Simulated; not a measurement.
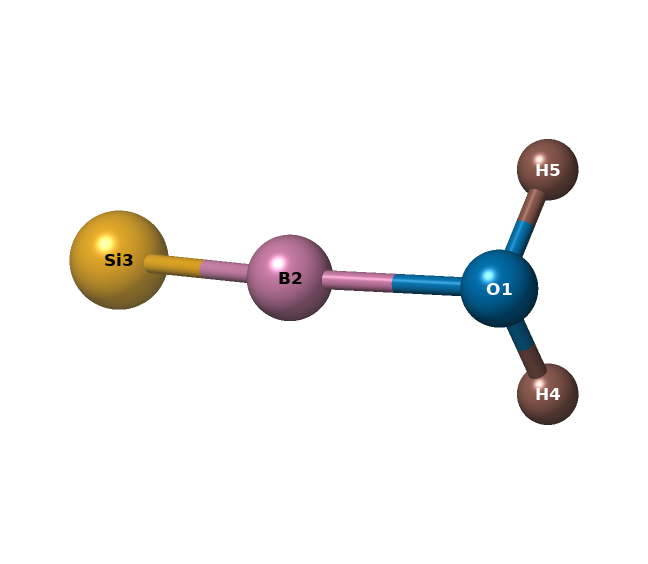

The species has charge −1 and is a spin singlet. The computed structure is the end point of a PBE0-D4/def2-TZVPD optimisation. No frequency run is at hand to confirm it as a minimum.

List the bonds and their lengths.

```
  bond  length (Å)
 O1–B2       1.639
 O1–H4       0.974
 O1–H5       0.974
B2–Si3       1.774
```

Run time: the PBE0-D4/def2-TZVPD run behind this (5 atoms in its input) needed 17 s of wall time on 2 threads of Arm Neoverse V2. The host was shared, so the time is rough. The program was a development build.
